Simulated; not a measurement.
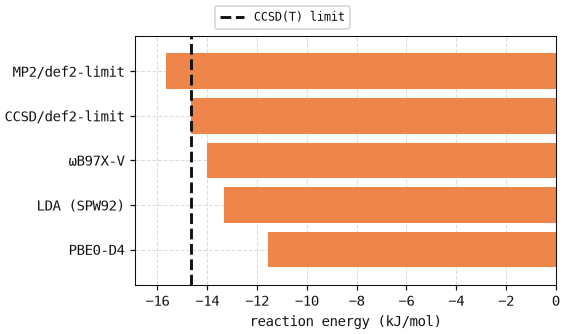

Electronic reaction energy of CH₅ClOSi (O[SiH2]CCl) + B₂H₃O₂F (OBOBF) → BSiH₄O₂F (O[SiH2]OBF) + CH₄BClO (OBCCl) (SMILES in brackets) at several levels (functionals in def2-TZVPP unless a basis is named), isolated molecules at PBE0-D4 triple-zeta geometries, minima by their frequencies, no zero-point or thermal terms. The line is frozen-core CCSD(T) at the basis limit (MP2 extrapolated from triple and quadruple zeta, plus CCSD(T) less MP2 in a smaller set).

What range do the values span, the line included?

Answer. From −15.6 kJ/mol (MP2/def2-limit) to −11.6 kJ/mol (PBE0-D4).

What do zero-point energy and temperature add?

Answer. Zero-point change 0.3 kJ/mol; at 298.15 K and 1 bar the CCSD(T) limit plus thermal terms gives an enthalpy of reaction of −14.4 and a free energy of −14.5 kJ/mol (harmonic PBE0-D4 modes, ideal gas).

Known limits of this run: one conformer of each flexible molecule.
